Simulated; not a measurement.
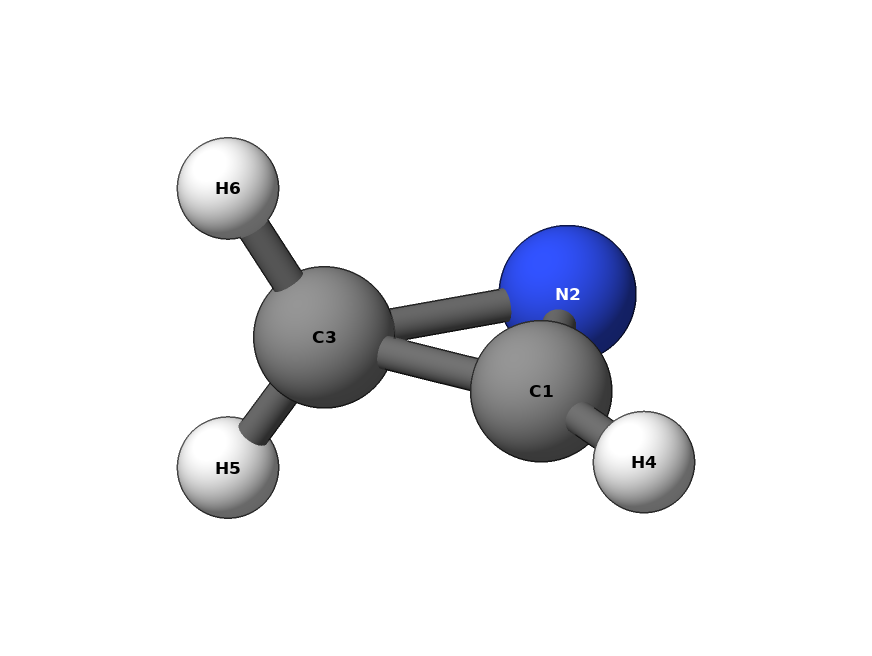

The questions are on Mulliken charges. Computed geometry: PBE0-D4/def2-TZVP optimisation. No frequency run is at hand to confirm it as a minimum. Properties computed with RKS PBE0-D4/def2-TZVP.

Q: Which atom carries the highest charge (most positive or least negative)?

A: H4 (0.16 e).

Q: And the lowest?

A: C3 (−0.19 e).

List the Mulliken charges.

| atom | value (e) |
| --- | --- |
| C1 | −0.03 |
| N2 | −0.18 |
| C3 | −0.19 |
| H4 | 0.16 |
| H5 | 0.12 |
| H6 | 0.12 |

Mulliken values depend strongly on the basis set and can even reverse the polarity of a bond.

Time and hardware: the PBE0-D4/def2-TZVP run behind this (6 atoms in its input) needed 5.5 s of wall time on 2 threads of Arm Neoverse V2. The host was shared, so the time is rough. The program was a development build.
